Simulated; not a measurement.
# CH3F2Si (SMILES C[Si](F)F): a chain of runs

Wanted: a series of 97 runs (UPBE0/def2-SVP, PBE0/def2-SVP, UPBE/def2-TZVP, PBE/def2-TZVP, UB3LYP/def2-TZVP, B3LYP/def2-TZVP, UHF/def2-TZVP, HF/def2-TZVP, and more) of CH3F2Si and its partners. 

The results are computed with an electronic-structure code.

### Step 1. The structure to begin with

CH3F2Si has 7 atoms, charge 0, and is taken as a doublet. As SMILES, `C[Si](F)F`. The coordinates come from a PBE0-D4/def2-TZVP relaxation. The run starts from this shape.

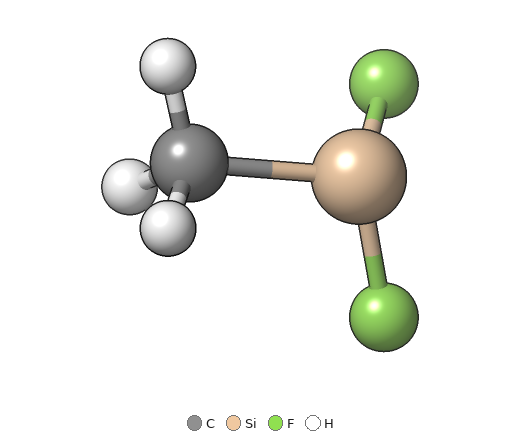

Viewed from a chosen angle; carbon grey, silicon light orange, fluorine green, hydrogen white.

### Step 2. A geometry optimisation at UPBE0/def2-SVP (paw set gaussian, start density atoms) (run 1)

input.yaml reads:

```yaml
crystal:
  periodic: [false, false, false]
  atoms:
    - {symbol: C, position_ang: [-0.274200, 0.729000, -0.218000]}
    - {symbol: Si, position_ang: [0.785100, -0.790400, -0.045500]}
    - {symbol: F, position_ang: [1.077400, -1.037600, 1.505800]}
    - {symbol: F, position_ang: [-0.050900, -2.056800, -0.546000]}
    - {symbol: H, position_ang: [-0.539200, 0.893800, -1.263500]}
    - {symbol: H, position_ang: [0.252700, 1.607700, 0.157300]}
    - {symbol: H, position_ang: [-1.189800, 0.586300, 0.364200]}
basis:
  gaussian:
    orbitals: def2-SVP
relax: {}
hamiltonian:
  xc: {name: PBE0}
magnetization:
  spin_polarized: true
  initial_magnetization: 1
```

Command:

```sh
$ dft run input.yaml --threads 1 --pin off --max-ram 3480MiB --events-out events.jsonl --progress --plain --runs-dir runs
```

The log of the run:

```text
Warning: RAYON_NUM_THREADS=1 ignored (pool sized by the plan → 1); use --threads N
The last accepted step is kept in runs//last_step.txt (removed where the run ends without a failure and the disk answers)
[... 40 lines left out ...]
Total energy: -14381.96003425 eV, -528.5272828162 hartree
[... 7 lines left out ...]
Dipole moment:    -0.033342     0.429614    -0.195374 e Å
```

It took 10 s on 1 thread of Intel Xeon 6975P-C (Granite Rapids), shared host; peak memory 0.2 GiB.

The path in brief:

```csv
step,energy from the first frame kept (eV),largest force (eV/Å)
1,0.0000,1.0790
2,-0.0209,0.6393
3,-0.0296,0.0452
4,-0.0296,0.0104
```

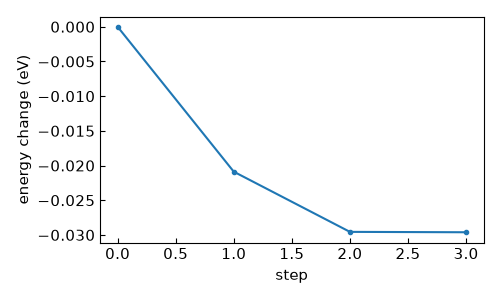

Energy along the run.

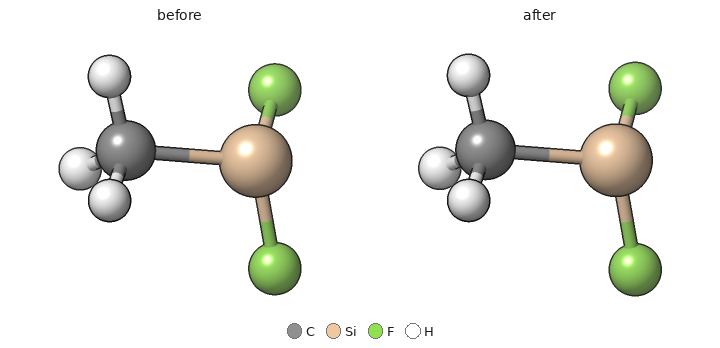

Before and after, at one scale.

After the run. Bond lengths: C1–Si2 1.868 Å, Si2–F3 1.624 Å, Si2–F4 1.624 Å, C1–H5 1.100 Å, C1–H6 1.100 Å, C1–H7 1.103 Å. Angles: C1–Si2–F3 108.5°, C1–Si2–F4 108.5°, F3–Si2–F4 105.9°, Si2–C1–H5 110.7°, Si2–C1–H6 110.8°, Si2–C1–H7 108.5°, H5–C1–H6 108.9°, H5–C1–H7 108.9°, H6–C1–H7 108.9°.

### Step 3. The singlet cation: a structure relaxation at PBE0/def2-SVP (paw set gaussian, start density atoms) (run 2)

in.yaml reads:

```yaml
basis:
  gaussian:
    orbitals: def2-SVP
crystal:
  periodic: [false, false, false]
  atoms:
    - symbol: C
      position_ang: [-0.274200, 0.729000, -0.218000]
    - symbol: Si
      position_ang: [0.785100, -0.790400, -0.045500]
    - symbol: F
      position_ang: [1.077400, -1.037600, 1.505800]
    - symbol: F
      position_ang: [-0.050900, -2.056800, -0.546000]
    - symbol: H
      position_ang: [-0.539200, 0.893800, -1.263500]
    - symbol: H
      position_ang: [0.252700, 1.607700, 0.157300]
    - symbol: H
      position_ang: [-1.189800, 0.586300, 0.364200]
total_charge: 1
hamiltonian:
  xc: pbe0
relax: {}
```

Command:

```sh
$ dft run in.yaml --threads 1 --pin off --max-ram 3480MiB --events-out events.jsonl --progress --plain --runs-dir runs
```

The log of the run, shortened:

```text
Warning: RAYON_NUM_THREADS=1 ignored (pool sized by the plan → 1); use --threads N
[... 1 set-up line as earlier in the session ...]
[... 71 lines left out ...]
Total energy: -14374.19521874 eV, -528.2419311091 hartree
[... 7 lines left out ...]
Dipole moment:    -0.313763     0.677750    -0.164269 e Å
```

Run time: 14 s. Hardware: 1 thread of Intel Xeon 6975P-C (Granite Rapids), shared host; peak memory 0.17 GiB.

Steps, from the record of the run:

```csv
step,energy from the first frame kept (eV),largest force (eV/Å)
1,0.0000,4.5576
2,-0.7545,2.9405
3,-0.9964,2.4927
4,-1.1558,0.6031
5,-1.1698,0.6589
6,-1.1769,0.5715
7,-1.1938,0.3746
8,-1.1969,0.0313
9,-1.1970,0.0032
```

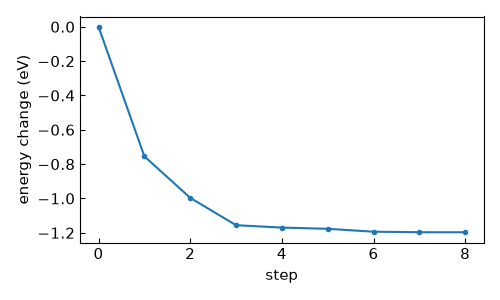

Energy along the run.

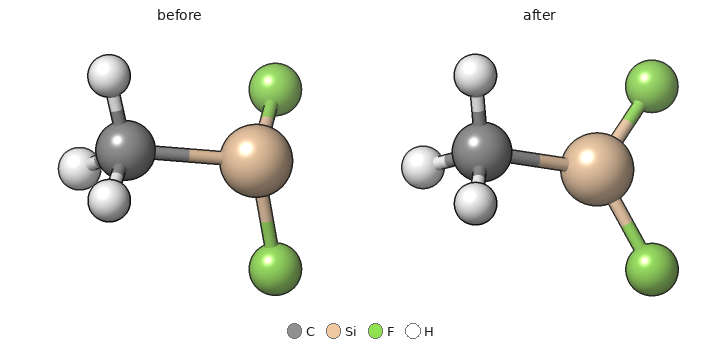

Before and after, at one scale.

After the run. Bond lengths: C1–Si2 1.800 Å, Si2–F3 1.563 Å, Si2–F4 1.563 Å, C1–H5 1.102 Å, C1–H6 1.102 Å, C1–H7 1.107 Å. Angles: C1–Si2–F3 123.5°, C1–Si2–F4 123.5°, F3–Si2–F4 113.0°, Si2–C1–H5 109.9°, Si2–C1–H6 109.9°, Si2–C1–H7 107.9°, H5–C1–H6 111.6°, H5–C1–H7 108.7°, H6–C1–H7 108.7°.

Runs 3 to 42 aren't shown in full; the table further down has their settings and results.

### Step 4. CH3: a single-point energy at UMP2/def2-TZVP (paw set gaussian, start density atoms) (run 43)

molecule.yaml reads:

```yaml
crystal:
  periodic: [false, false, false]
  atoms:
    - symbol: C
      position_ang: [-0.437425, 0.953921, -0.239970]
    - symbol: H
      position_ang: [-0.488729, 0.809728, -1.319599]
    - symbol: H
      position_ang: [0.353290, 1.568787, 0.190995]
    - symbol: H
      position_ang: [-1.177637, 0.484364, 0.408574]
basis:
  gaussian:
    orbitals: def2-TZVP
magnetization:
  spin_polarized: true
  initial_magnetization: 1
correlation:
  method: mp2
  frozen_orbitals: {C: 1, H: 0}
```

Command:

```sh
$ dft run molecule.yaml --threads 1 --pin off --max-ram 3480MiB --events-out events.jsonl --progress --plain --runs-dir runs
```

The log of the run:

```text
Warning: RAYON_NUM_THREADS=1 ignored (pool sized by the plan → 1); use --threads N
Functional definition: HF
  name "HF"
  exchange = exact_x
  correlation = 0
349 factors; integrals over basis functions are off by at most 1.4e-3 eV
mean field evaluation 1: about -1076.2322 eV, gradient 1.1e1 eV
mean field evaluation 2: about -1076.2327 eV, gradient 1.1e1 eV
mean field evaluation 4: about -1076.9347 eV, gradient 1.1e0 eV
mean field evaluation 8: about -1076.9473 eV, gradient 3.9e-4 eV
mean field -1076.94731288 eV, -39.5770837671 hartree, gradient 1.4e-6 eV, S^2 0.762242; 0 other end points of the search recorded, 0 dependent functions left out
1 core orbitals not correlated: weight in the atoms' cores, before any rotation towards them, 1.000 or more for the frozen orbitals, at most 0.000 for the correlated occupied ones
reference -1076.94731288 eV, -39.5770837671 hartree; 4, 3 occupied and 44, 45 virtual orbitals, 349 factors
second order -4.08578211 eV of doubles, -0.00000000 eV of singles
Total energy: -1081.03309499 eV, -39.7272334903 hartree
```

Run time: 0.14 s. Hardware: 1 thread of Intel Xeon 6975P-C (Granite Rapids), shared host.

Runs 44 to 96 aren't shown in full; the table further down has their settings and results.

### Step 5. CH3: the energy at RPA@PBE/def2-TZVP (paw set gaussian, start density atoms) (run 97)

molecule.yaml reads:

```yaml
crystal:
  periodic: [false, false, false]
  atoms:
    - {symbol: C, position_ang: [-0.437425, 0.953921, -0.239970]}
    - {symbol: H, position_ang: [-0.488729, 0.809728, -1.319599]}
    - {symbol: H, position_ang: [0.353290, 1.568787, 0.190995]}
    - {symbol: H, position_ang: [-1.177637, 0.484364, 0.408574]}
basis:
  gaussian: {orbitals: def2-TZVP}
magnetization: {spin_polarized: true, initial_magnetization: 1}
hamiltonian: {xc: {name: PBE}}
correlation: {method: rpa, frozen_orbitals: {C: 1, H: 0}}
```

Command:

```sh
$ dft run molecule.yaml --threads 1 --pin off --max-ram 3480MiB --events-out events.jsonl --progress --plain --runs-dir runs
```

The log of the run:

```text
Warning: RAYON_NUM_THREADS=1 ignored (pool sized by the plan → 1); use --threads N
Functional definition: PBE
  name "PBE"
  parameter kappa = 0.804
  parameter beta = 0.06672455060314922
  exchange = pbe_x(kappa = kappa, mu = beta*pi^2/3)
  correlation = pbe_c(beta = beta)
349 factors; integrals over basis functions are off by at most 1.4e-3 eV
mean field evaluation 1: about -1078.4495 eV, gradient 2.9e1 eV
mean field evaluation 2: about -1078.4461 eV, gradient 2.9e1 eV
mean field evaluation 4: about -1082.6653 eV, gradient 2.0e0 eV
mean field evaluation 8: about -1082.6884 eV, gradient 2.1e-2 eV
mean field evaluation 16: about -1082.6884 eV, gradient 3.5e-6 eV
mean field -1082.68841790 eV, -39.7880654853 hartree, gradient 3.5e-6 eV, S^2 0.753807; 0 other end points of the search recorded, 0 dependent functions left out
1 core orbitals not correlated: weight in the atoms' cores, before any rotation towards them, 1.000 or more for the frozen orbitals, at most 0.000 for the correlated occupied ones
reference -1076.75301879 eV, -39.5699435913 hartree; 4, 3 occupied and 44, 45 virtual orbitals, 349 factors
Total energy: -1084.48963063 eV, -39.8542588322 hartree
```

Run time: 0.42 s. Hardware: 1 thread of Intel Xeon 6975P-C (Granite Rapids), shared host.

(Continued in part 2 of 2.)
